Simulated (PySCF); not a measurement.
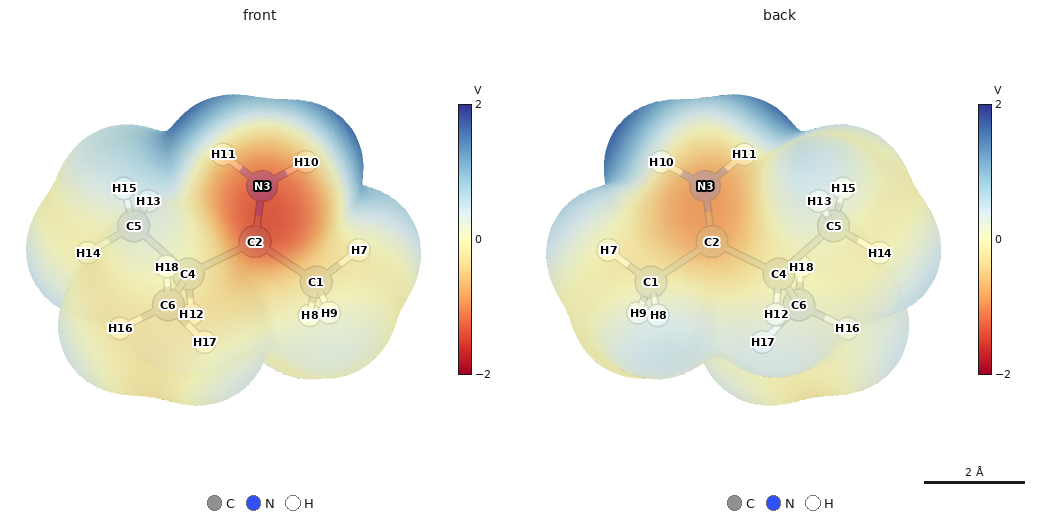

*C5H12N (doublet). The molecular electrostatic potential painted on the density surface at 0.002 e/bohr³, seen from the front and from behind; red is negative and blue positive.*

Geometry: GFN2-xTB.

Computed with UKS B3LYP, pcH-1 on C H N, non-relativistic, mean-field spin-orbit, GIAO in PySCF.

```xyz
18

C     1.7287   -0.9473   -0.8004
C     0.8238    0.0949   -0.2381
N     1.3332    0.8391    0.8410
C    -0.6599   -0.0901   -0.3134
C    -1.4098    1.2466   -0.3812
C    -1.1928   -0.9178    0.8711
H     2.7373   -0.5520   -0.9275
H     1.3634   -1.2814   -1.7698
H     1.8066   -1.8313   -0.1532
H     2.3151    1.0594    0.7447
H     0.7846    1.6585    1.0607
H    -0.8741   -0.6436   -1.2344
H    -1.0012    1.8744   -1.1704
H    -2.4634    1.0750   -0.5897
H    -1.3407    1.7810    0.5642
H    -2.2708   -1.0437    0.7936
H    -0.7263   -1.8993    0.8836
H    -0.9624   -0.4161    1.8074
```

### Where is the surface potential most negative and most positive?

The most negative region (about −1.4 V) lies over N3, the most positive (about +1.6 V) over H10 and H11. N3 is a likely acceptor of a hydrogen bond.

Timing: the PySCF run behind this (18 atoms in its input) took 44 s (wall time) on one thread of Arm Neoverse V2, with a peak memory of 0.97 GiB. The host was shared with other jobs.
